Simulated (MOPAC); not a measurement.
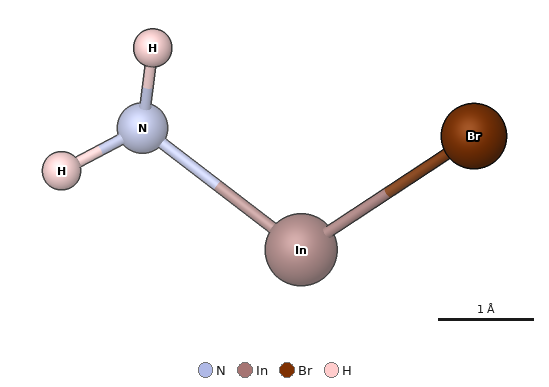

Figure 1. The input geometry (ball-and-stick view, seen at a tilt). Sticks mark near contacts. Bond lengths as drawn: Br–In 2.52 Å, H–N 1.00 to 1.01 Å and In–N 2.12 Å.

## Frequency calculation, with input and output: InNH2Br

- system: InNH2Br, multiplicity 2, SMILES [NH2][In][Br]
- method: PM6, unrestricted (MOPAC 23.2.5)

The geometry was optimised with PM6.

### The input (brh2inn.mop)
```
UHF DOUBLET FORCE THERMO(200,600,200) PM6 AUX(PRECISION=6) THREADS=1
BrH2InN, PM6
[NH2][In][Br]
N -0.053386 1 -0.343618 1 0.914697 1
In -0.218399 1 -0.661710 1 -1.176117 1
Br -0.502582 1 1.536272 1 -2.366691 1
H 0.037509 1 0.636726 1 1.121069 1
H 0.741902 1 -0.823990 1 1.295020 1
```

Launch command:
```bash
mopac brh2inn.mop
```

### Log
```
MOPAC v23.2.5
PM6 CALCULATION RESULTS

 *  PM6        - The PM6 Hamiltonian to be used
 *  DOUBLET    - SPIN STATE DEFINED AS A DOUBLET
 *  UHF        - UNRESTRICTED HARTREE-FOCK CALCULATION
 *  FORCE      - FORCE CALCULATION SPECIFIED
 *  THREADS=1  - MULTI-THREADING NOT USED
 *  AUX        - OUTPUT AUXILIARY INFORMATION
 *  THERMO     - THERMODYNAMIC QUANTITIES TO BE CALCULATED
UHF DOUBLET FORCE THERMO(200,600,200) PM6 AUX(PRECISION=6) THREADS=1
 BrH2InN, PM6
 [NH2][In][Br]
   ATOM   CHEMICAL          X               Y               Z
  NUMBER   SYMBOL      (ANGSTROMS)     (ANGSTROMS)     (ANGSTROMS)

     1       N         -0.05338600  *  -0.34361800  *   0.91469700  *
     2      In         -0.21839900  *  -0.66171000  *  -1.17611700  *
     3      Br         -0.50258200  *   1.53627200  *  -2.36669100  *
     4       H          0.03750900  *   0.63672600  *   1.12106900  *
     5       H          0.74190200  *  -0.82399000  *   1.29502000  *

          CARTESIAN COORDINATES

    NO.       ATOM           X           Y           Z

     1         N         -0.0534     -0.3436      0.9147
     2        In         -0.2184     -0.6617     -1.1761
     3        Br         -0.5026      1.5363     -2.3667
     4         H          0.0375      0.6367      1.1211
     5         H          0.7419     -0.8240      1.2950

           Empirical Formula: H2 N In Br  =     5 atoms

      MOLECULAR POINT GROUP   :   C1

 DOUBLET STATE CALCULATION

          UHF CALCULATION, NO. OF ALPHA ELECTRONS =    9
                           NO. OF BETA  ELECTRONS =    8

          HEAT OF FORMATION =      -4.288466 KCALS/MOLE

          CARTESIAN COORDINATE DERIVATIVES

   NUMBER  ATOM         X            Y            Z

     1       N     -0.002242    -0.000140     0.001734
     2      In      0.001572     0.000146    -0.001327
     3      Br      0.000009     0.000259     0.000556
     4       H      0.000412    -0.000430    -0.000307
     5       H      0.000248     0.000165    -0.000656

 DIPOLE           X         Y         Z       TOTAL
 POINT-CHG.    -0.053    -4.012     0.911     4.115
 HYBRID        -0.538     1.053     0.780     1.416
 SUM           -0.591    -2.959     1.691     3.459

          GRADIENT NORM =   0.00369

          MOLECULAR WEIGHT =  210.75

          ROTATIONAL CONSTANTS IN CM(-1)

          A =    0.31738254   B =    0.04747742   C =    0.04139763

           PRINCIPAL MOMENTS OF INERTIA IN UNITS OF 10**(-40)*GRAM-CM**2

          A =       88.1988   B =      589.6014   C =      676.1922

          ORIENTATION OF MOLECULE IN FORCE CALCULATION

    NO.       ATOM         X         Y         Z

     1          N      -2.2849   -0.8971   -0.0041
     2         In      -0.1636   -0.8971   -0.0041
     3         Br       0.7024    1.4649   -0.0041
     4          H      -2.6424    0.0312    0.1452
     5          H      -2.6496   -1.4978    0.7128

    FIRST DERIVATIVES WILL BE USED IN THE CALCULATION OF SECOND DERIVATIVES

          ESTIMATED TIME TO COMPLETE CALCULATION =        0.23 SECONDS

    FOR POINT-GROUP C1   THERE ARE   1 UNIQUE SYMMETRY FUNCTIONS.

 STEP:   1 TIME =     0.01 SECS, INTEGRAL =      0.01 TIME LEFT: 172799.98
 STEP:   2 TIME =     0.01 SECS, INTEGRAL =      0.02 TIME LEFT: 172799.98
 STEP:   3 TIME =     0.01 SECS, INTEGRAL =      0.02 TIME LEFT: 172799.97
 STEP:   4 TIME =     0.00 SECS, INTEGRAL =      0.02 TIME LEFT: 172799.97
 STEP:   5 TIME =     0.00 SECS, INTEGRAL =      0.02 TIME LEFT: 172799.97
 STEP:   6 TIME =     0.01 SECS, INTEGRAL =      0.03 TIME LEFT: 172799.96
 STEP:   7 TIME =     0.01 SECS, INTEGRAL =      0.04 TIME LEFT: 172799.95
 STEP:   8 TIME =     0.01 SECS, INTEGRAL =      0.05 TIME LEFT: 172799.95
 STEP:   9 TIME =     0.00 SECS, INTEGRAL =      0.05 TIME LEFT: 172799.95
 STEP:  10 TIME =     0.00 SECS, INTEGRAL =      0.05 TIME LEFT: 172799.95
 STEP:  11 TIME =     0.01 SECS, INTEGRAL =      0.05 TIME LEFT: 172799.94
 STEP:  12 TIME =     0.01 SECS, INTEGRAL =      0.06 TIME LEFT: 172799.93
 STEP:  13 TIME =     0.00 SECS, INTEGRAL =      0.06 TIME LEFT: 172799.93
 STEP:  14 TIME =     0.01 SECS, INTEGRAL =      0.07 TIME LEFT: 172799.92
 STEP:  15 TIME =     0.00 SECS, INTEGRAL =      0.07 TIME LEFT: 172799.92

(To convert to Hartree/Bohr^2, multiply by (10^(-21) x N x a0^2)/(4.184 x 627.51) =  0.0642)

           FORCE MATRIX IN MILLIDYNES/ANGSTROM

                  N  1      In  2      Br  3       H  4       H  5
 ------------------------------------------------------------------
     N    1   8.542441
    In    2   3.012151   4.644528
    Br    3   0.081416   2.240256   2.229477
     H    4   4.180693   0.476800   0.027393   4.567240
     H    5   4.211749   0.426466   0.020662   0.684505   4.591514

          HEAT OF FORMATION =      -4.288466 KCALS/MOLE

          ZERO POINT ENERGY      14.456 KCAL/MOL

           NORMAL COORDINATE ANALYSIS (Total motion = 1 Angstrom)

   Root No.       1         2         3         4         5         6         7         8

                 1 A       2 A       3 A       4 A       5 A       6 A       7 A       8 A

                  87.7     120.9     282.9     625.9     819.3     938.0    1561.8    2820.4

           1    0.0291    0.0096   -0.0889    0.3471    0.0286    0.0023    0.0449    0.0031
           2    0.2225    0.0490    0.0165    0.0101   -0.0148   -0.0487   -0.0107   -0.0518
           3    0.0068   -0.0179   -0.0040    0.0472   -0.0601    0.0088   -0.0303    0.0151
           4    0.0277    0.0019   -0.0672   -0.0443   -0.0096   -0.0012   -0.0002    0.0000
           5   -0.0290   -0.0009   -0.2247   -0.0016    0.0004    0.0039   -0.0002   -0.0001
           6   -0.0022    0.0046    0.0006   -0.0011    0.0024   -0.0009   -0.0004    0.0000
           7   -0.0462   -0.0042    0.1135    0.0015   -0.0000    0.0003   -0.0000    0.0000
           8   -0.0053   -0.0029    0.3197    0.0027   -0.0000   -0.0004    0.0001   -0.0000
           9    0.0022   -0.0046   -0.0010    0.0005   -0.0001   -0.0000   -0.0000   -0.0000
          10    0.1552    0.0144    0.0552    0.0554    0.2910    0.4874   -0.3059   -0.2065
          11    0.2867   -0.0261    0.0532   -0.0622    0.0567    0.1503   -0.1635    0.4964
          12   -0.0827    0.4482    0.1378   -0.3326    0.3006    0.0651    0.3247    0.0745
          13   -0.0501   -0.0280   -0.1595    0.0463    0.4020   -0.4088   -0.2977    0.1597
          14    0.3425   -0.3293   -0.0269   -0.1054    0.1089    0.1114    0.3348    0.2332
          15    0.0662   -0.3561   -0.0744   -0.2324    0.2759   -0.0819    0.1391   -0.2874

   Root No.       9

                 9 A

                2854.9

           1    0.0233
           2   -0.0018
           3   -0.0268
           4    0.0001
           5   -0.0000
           6   -0.0001
           7   -0.0000
           8   -0.0000
           9   -0.0000
          10   -0.1414
          11    0.3891
          12    0.0189
          13   -0.1974
          14   -0.3619
          15    0.3638

           MASS-WEIGHTED COORDINATE ANALYSIS (NORMAL COORDINATES)

   Root No.       1         2         3         4         5         6         7         8

                 1 A       2 A       3 A       4 A       5 A       6 A       7 A       8 A

                  87.7     120.9     282.9     625.9     819.3     938.0    1561.8    2820.4

           1    0.0955    0.0517   -0.0840    0.8895    0.1504    0.0125    0.2395    0.0164
           2    0.7293    0.2628    0.0156    0.0258   -0.0780   -0.2604   -0.0573   -0.2735
           3    0.0224   -0.0958   -0.0038    0.1210   -0.3159    0.0471   -0.1615    0.0799
           4    0.2600    0.0287   -0.1818   -0.3249   -0.1438   -0.0185   -0.0027    0.0004
           5   -0.2720   -0.0135   -0.6080   -0.0120    0.0057    0.0599   -0.0036   -0.0012
           6   -0.0206    0.0707    0.0017   -0.0082    0.0357   -0.0138   -0.0057    0.0004
           7   -0.3620   -0.0539    0.2561    0.0092   -0.0003    0.0043   -0.0001    0.0001
           8   -0.0415   -0.0365    0.7216    0.0165   -0.0004   -0.0049    0.0008   -0.0002
           9    0.0169   -0.0595   -0.0022    0.0028   -0.0018   -0.0005   -0.0002   -0.0000
          10    0.1364    0.0207    0.0140    0.0381    0.4101    0.6986   -0.4378   -0.2927
          11    0.2521   -0.0375    0.0135   -0.0428    0.0798    0.2154   -0.2341    0.7037
          12   -0.0727    0.6446    0.0349   -0.2286    0.4236    0.0933    0.4648    0.1056
          13   -0.0440   -0.0403   -0.0404    0.0319    0.5664   -0.5859   -0.4260    0.2265
          14    0.3012   -0.4735   -0.0068   -0.0724    0.1534    0.1596    0.4792    0.3305
          15    0.0582   -0.5120   -0.0189   -0.1598    0.3888   -0.1174    0.1991   -0.4074

   Root No.       9

                 9 A

                2854.9

           1    0.1239
           2   -0.0094
           3   -0.1422
           4    0.0021
           5   -0.0000
           6   -0.0014
           7   -0.0001
           8   -0.0004
           9   -0.0000
          10   -0.2017
          11    0.5550
          12    0.0269
          13   -0.2815
          14   -0.5162
          15    0.5188

          DESCRIPTION OF VIBRATIONS

 VIBRATION          1    1A          ATOM PAIR     ENERGY CONTRIBUTION    RADIAL
 FREQUENCY            87.68         N 1 -- In2         +39.8% (679.5%)      2.6%
 TRANSITION DIPOLE   0.3142         N 1 -- H 5         +34.7% (635.1%)     54.2%
 TRAVEL (Ang.)       0.3130         N 1 -- H 4         +25.0% (538.4%)     92.3%
 REDUCED MASS        7.8523         In2 -- Br3          +0.5% ( 79.8%)      0.0%
 EFFECTIVE MASS    418.8279
 FORCE CONSTANT      0.0356

 VIBRATION          2    2A          ATOM PAIR     ENERGY CONTRIBUTION    RADIAL
 FREQUENCY           120.89         N 1 -- H 4         +47.3% (468.0%)      3.8%
 TRANSITION DIPOLE   0.6558         N 1 -- H 5         +44.1% (451.5%)      4.3%
 TRAVEL (Ang.)       0.0000         N 1 -- In2          +8.6% (199.2%)      0.5%
 REDUCED MASS        0.5162
 EFFECTIVE MASS     32.1698
 FORCE CONSTANT      0.0044

 VIBRATION          3    3A          ATOM PAIR     ENERGY CONTRIBUTION    RADIAL
 FREQUENCY           282.95         In2 -- Br3         +76.5% (101.4%)     99.9%
 TRANSITION DIPOLE   3.4500         N 1 -- In2         +15.6% ( 45.9%)      2.4%
 TRAVEL (Ang.)       0.0719         N 1 -- H 5          +4.6% ( 24.7%)      6.6%
 REDUCED MASS       46.0916         N 1 -- H 4          +3.3% ( 21.0%)      8.6%
 EFFECTIVE MASS     95.2459
 FORCE CONSTANT      2.1741

 VIBRATION          4    4A          ATOM PAIR     ENERGY CONTRIBUTION    RADIAL
 FREQUENCY           625.94         N 1 -- In2         +41.4% (113.1%)     98.8%
 TRANSITION DIPOLE   1.4176         N 1 -- H 5         +29.2% ( 95.0%)      3.5%
 TRAVEL (Ang.)       0.1018         N 1 -- H 4         +28.9% ( 94.6%)      4.1%
 REDUCED MASS       10.3997         In2 -- Br3          +0.5% ( 12.8%)     17.9%
 EFFECTIVE MASS     22.0147
 FORCE CONSTANT      2.4007

 VIBRATION          5    5A          ATOM PAIR     ENERGY CONTRIBUTION    RADIAL
 FREQUENCY           819.34         N 1 -- H 5         +50.0% ( 75.0%)      6.3%
 TRANSITION DIPOLE   0.7900         N 1 -- H 4         +39.7% ( 66.9%)      4.2%
 TRAVEL (Ang.)       0.3530         N 1 -- In2         +10.2% ( 33.9%)     39.8%
 REDUCED MASS        0.6604         In2 -- Br3          +0.2% (  4.3%)      8.6%
 EFFECTIVE MASS      3.3588
 FORCE CONSTANT      0.2612

 VIBRATION          6    6A          ATOM PAIR     ENERGY CONTRIBUTION    RADIAL
 FREQUENCY           937.96         N 1 -- H 4         +53.3% ( 85.9%)      5.8%
 TRANSITION DIPOLE   0.1994         N 1 -- H 5         +42.5% ( 76.7%)      4.1%
 TRAVEL (Ang.)       0.3733         N 1 -- In2          +4.2% ( 24.0%)      0.9%
 REDUCED MASS        0.5158
 EFFECTIVE MASS      1.9337
 FORCE CONSTANT      0.2673

 VIBRATION          7    7A          ATOM PAIR     ENERGY CONTRIBUTION    RADIAL
 FREQUENCY          1561.83         N 1 -- H 4         +49.0% ( 58.5%)      3.3%
 TRANSITION DIPOLE   0.4539         N 1 -- H 5         +47.3% ( 57.5%)      3.7%
 TRAVEL (Ang.)       0.2866         N 1 -- In2          +3.7% ( 16.0%)     68.3%
 REDUCED MASS        0.5257
 EFFECTIVE MASS      1.6788
 FORCE CONSTANT      0.7556

 VIBRATION          8    8A          ATOM PAIR     ENERGY CONTRIBUTION    RADIAL
 FREQUENCY          2820.37         N 1 -- H 4         +63.1% ( 81.1%)     98.1%
 TRANSITION DIPOLE   0.7255         N 1 -- H 5         +36.2% ( 61.4%)     95.5%
 TRAVEL (Ang.)       0.2078         N 1 -- In2          +0.7% (  8.6%)      0.3%
 REDUCED MASS        0.5537
 EFFECTIVE MASS      1.5112
 FORCE CONSTANT      2.5948

 VIBRATION          9    9A          ATOM PAIR     ENERGY CONTRIBUTION    RADIAL
 FREQUENCY          2854.92         N 1 -- H 5         +64.3% ( 79.0%)     99.2%
 TRANSITION DIPOLE   0.7366         N 1 -- H 4         +35.4% ( 58.5%)     96.6%
 TRAVEL (Ang.)       0.2127         N 1 -- In2          +0.3% (  5.4%)     42.7%
 REDUCED MASS        0.5220
 EFFECTIVE MASS      1.2258
 FORCE CONSTANT      2.5065

      SYMMETRY NUMBER FOR POINT-GROUP C1  =  1

          SYSTEM IS A GROUND STATE

 [NH2][In][Br]
 BrH2InN, PM6

          MOLECULE IS NOT LINEAR

          THERE ARE  9 GENUINE VIBRATIONS IN THIS SYSTEM
          THIS THERMODYNAMICS CALCULATION IS LIMITED TO
          MOLECULES WHICH HAVE NO INTERNAL ROTATIONS

                    CALCULATED THERMODYNAMIC PROPERTIES
                                          *
   TEMP. (K)   PARTITION FUNCTION   H.O.F.    ENTHALPY  HEAT CAPACITY ENTROPY
                                   KCAL/MOL   CAL/MOLE    CAL/K/MOL  CAL/K/MOL

 298.00  VIB.     0.9536D+01                  1357.7811     7.7005     9.0376
         ROT.     0.2115D+06                   888.2803     2.9808    27.3482
         INT.     0.2017D+07                  2246.0614    10.6813    36.3858
         TRA.     0.2958D+28                  1480.4672     4.9680    41.9379
         TOT.                       -4.288    3726.5286    15.6493    78.3237

 200.00  VIB.     0.4297D+01                   685.8151     5.9694     6.3262
         ROT.     0.1163D+06                   596.1613     2.9808    26.1595
         INT.     0.4998D+06                  1281.9763     8.9502    32.4858
         TRA.     0.1626D+28                   993.6021     4.9680    39.9568
         TOT.                       -5.739    2275.5785    13.9182    72.4426

 400.00  VIB.     0.2013D+02                  2220.8043     9.1603    11.5177
         ROT.     0.3290D+06                  1192.3226     2.9808    28.2257
         INT.     0.6621D+07                  3413.1269    12.1411    39.7434
         TRA.     0.4600D+28                  1987.2043     4.9680    43.4004
         TOT.                       -2.615    5400.3311    17.1091    83.1438

 600.00  VIB.     0.7306D+02                  4270.1053    11.1941    15.6445
         ROT.     0.6044D+06                  1788.4838     2.9808    29.4343
         INT.     0.4415D+08                  6058.5891    14.1749    45.0788
         TRA.     0.8450D+28                  2980.8064     4.9680    45.4147
         TOT.                        1.024    9039.3955    19.1429    90.4936

   *: NOTE: HEATS OF FORMATION ARE RELATIVE TO THE
            ELEMENTS IN THEIR STANDARD STATE AT 298K
              (=  Standard Enthalpy of Formation).

            Hvib:  Zero-point energy is not included.
                   frequencies of less than zero cm-1 are not included.
            Hrot = (3/2)RT
            Htra = (3/2)RT + pV = (5/2)RT

            Heat capacity is Cp, not Cv

           FORCE CONSTANT IN CARTESIAN COORDINATES (Millidynes/A)

    ATOM   CHEMICAL       X               Y               Z
   NUMBER   SYMBOL  FORCE CONSTANT  FORCE CONSTANT  FORCE CONSTANT

      1       N        4.896646        5.553700        2.927837
      2      In        3.960007        2.262064        0.087688
      3      Br        0.298323        1.969315        0.004331
      4       H        1.201761        3.937117        0.461080
      5       H        1.196101        2.164568        2.219724

 *                    *
 * JOB ENDED NORMALLY *
 *                    *

 TOTAL JOB TIME:             0.10 SECONDS

 == MOPAC DONE ==
```

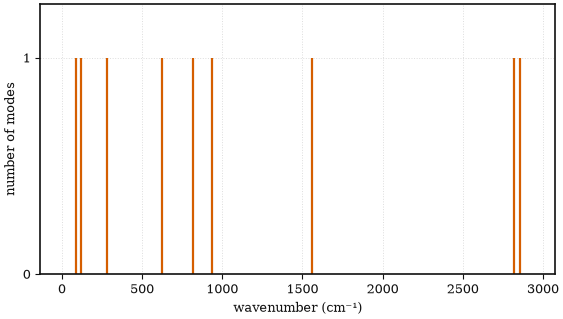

Figure 2. Harmonic vibrational wavenumbers from the force constants; neighbouring modes closer than 13 cm⁻¹ are counted in one stick. 9 modes from 88 to 2855 cm⁻¹, none imaginary.

### Key numbers

```json
{"quantity": "outcome", "value": "converged"}
{"quantity": "heat of formation", "value": "−4.29 kcal/mol"}
{"quantity": "basis functions", "value": "19"}
{"quantity": "zero-point energy", "value": "0.023037 hartree"}
{"quantity": "wavenumbers, lowest and highest", "value": "88 and 2855 cm⁻¹"}
{"quantity": "hardware", "value": "1 thread of Arm Neoverse V2, 24 GiB of memory available, shared host"}
{"quantity": "peak memory", "value": "0.093 GiB"}
```

MOPAC's energies along a path are heats of formation.
